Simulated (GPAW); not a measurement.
# Polarising 1T-CrO2 monolayer with a field along the normal

The dipole of the cell at several fields, atoms fixed. What does the strongest field give, and what length does the slope stand for?

**Method.** GPAW 26.7.0, plane waves (500 eV), PAW setups, PBE, 12×12 mesh, a dipole layer in the vacuum; geometry relaxed without an applied field with GPAW. The cell's area is 7.12 Å², and e/ε0 = 180.95 V Å.

Results, with one row withheld:

```
field (V/Å)  dipole (e Å)
       −0.2       −0.0245
       −0.1       −0.0122
      −0.05       −0.0061
       0.05        0.0061
        0.1        0.0122
        0.2        0.0245
        0.3             ?
```

Q: What is the dipole at 0.3 V/Å?

**Working.** A line through the 6 points has the slope α = 0.122 e Å per V/Å and the intercept p₀ = 0.0000 e Å (r.m.s. residual 2.8e−05). At 0.3 V/Å it gives p = 0.0000 + 0.122 × 0.3 = 0.0367 e Å; the run gives 0.0367 e Å, so the response stays linear to 0.1 % of the induced part. Dividing by ε0 and the area: α/(ε0 A) = 0.122 × 180.95 / 7.12 = 3.11 Å, against 1.97 Å between the outer nuclei.

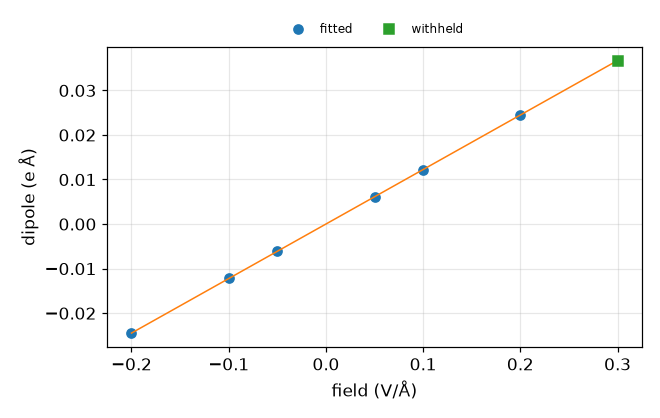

The line and the withheld run.

Caveats: This is the electronic response alone; ions that move would add to it in polar layers. Spin-polarised runs started from parallel moments; another order may lie lower.

Measured cost of this study's runs, whether or not they are used above (GPAW, PBE, spin-polarised, CrO2, 3 atoms, k-mesh 12×12), all on 1 thread of AMD EPYC 9B45 (Zen 5), shared host:

| run | cutoff | runs | wall time |
| --- | --- | --- | --- |
| relaxation | 600 eV | 1 | 1.9 min |
| whole script | 500 eV | 8 | 15 to 58 s each |

[Logs are printed without paths, hosts, clocks, repeated set-up lines and the standing remarks that a program may print on its own settings, such as how far it seeks lower states.]
